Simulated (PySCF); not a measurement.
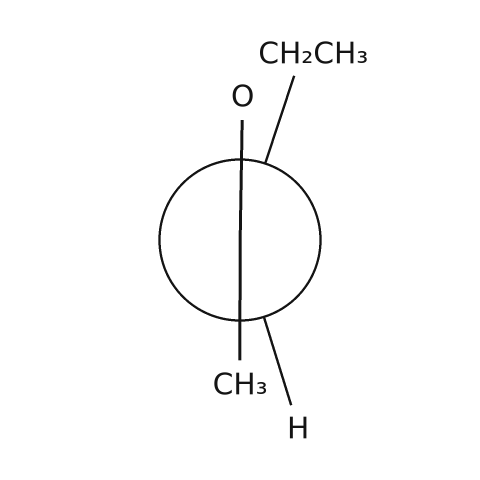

A Newman projection along the C–N bond, carbon in front; angles are drawn as computed, but eclipsed bonds slightly apart. The geometry was computed by an optimisation with PBE0-D3(BJ)/def2-SVP. No frequency run is at hand to confirm it as a minimum.

**Which molecule is it?**

C4H9NO, CCNC(C)=O

**What is the torsion angle from the front O to the back CH2CH3? The sign is positive where the front bond must turn clockwise to cover the back bond.**

4°, synperiplanar (eclipsed).

The PBE0-D3(BJ)/def2-SVP geometry optimisation behind this (15 atoms in its input) took 38 s (wall time) on one thread of AMD EPYC 9B45, with a peak memory of 0.53 GiB. The host was shared, so the time is rough.
